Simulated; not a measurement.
# Structure of PtC

PtC (space group P4₁2₁2, No. 92), a = 3.630 Å and c = 7.217 Å. This is the relaxed structure, by PBEsol.

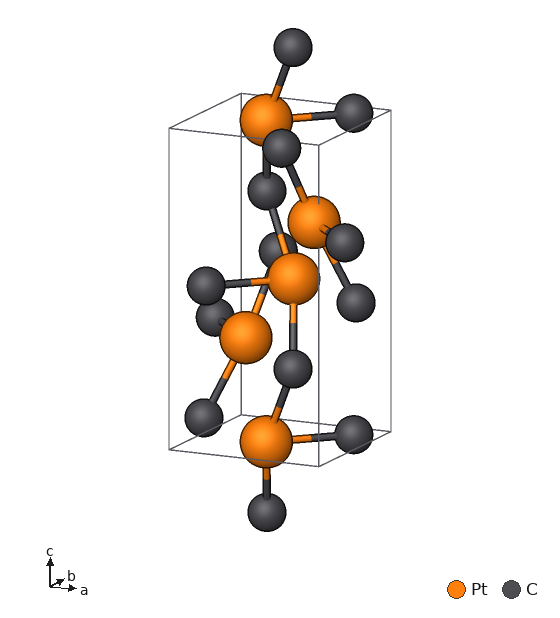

Thin lines mark the conventional cell. Atoms beyond the cell are drawn where they complete the neighbours of those inside.

Around each Pt lie three C, 2.02 Å away. Each C is bound to three Pt. The bonds link all atoms into one three-dimensional net.

The conventional cell holds 4 formula units in 95.1 Å³, which makes a density of 14.47 g/cm³. This arrangement was built for the calculation; it isn't taken from a measured crystal.
